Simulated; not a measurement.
# Structure of CuCl

CuCl (space group Pm3̄m, No. 221), with a = 3.115 Å. The picture shows the structure after relaxing cell and atoms with PBEsol.

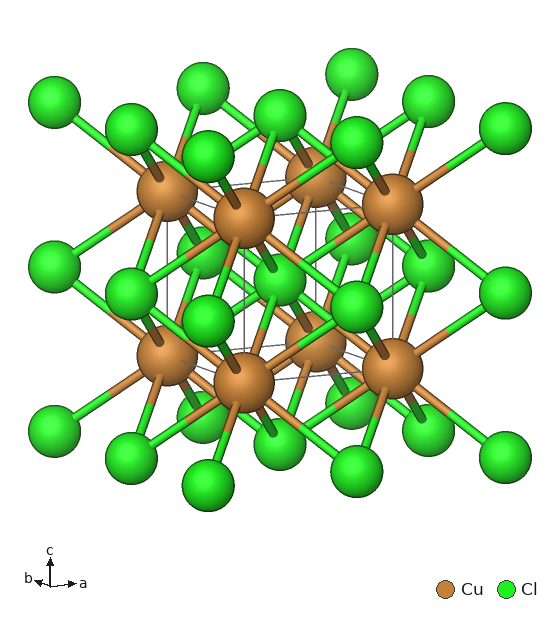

Thin lines mark the conventional cell. Atoms beyond the cell are drawn where they complete the neighbours of those inside.

Around each Cu lie eight Cl, at the corners of a regular cube, 2.70 Å away. The CuCl₈ cubes share faces, edges and corners with one another. Each Cl is bound to eight Cu. Taken together, the bonds run through the whole crystal in three dimensions.

With 1 formula unit in a cell of 30.2 Å³ the density is 5.44 g/cm³. This arrangement was built for the calculation; it isn't taken from a measured crystal.

Measured cost: 5 s on 4 threads of Arm Neoverse V1, shared host (cell relaxation, PBEsol, CuCl, 2 atoms, k-mesh 14×14×14, cutoff 420 eV).
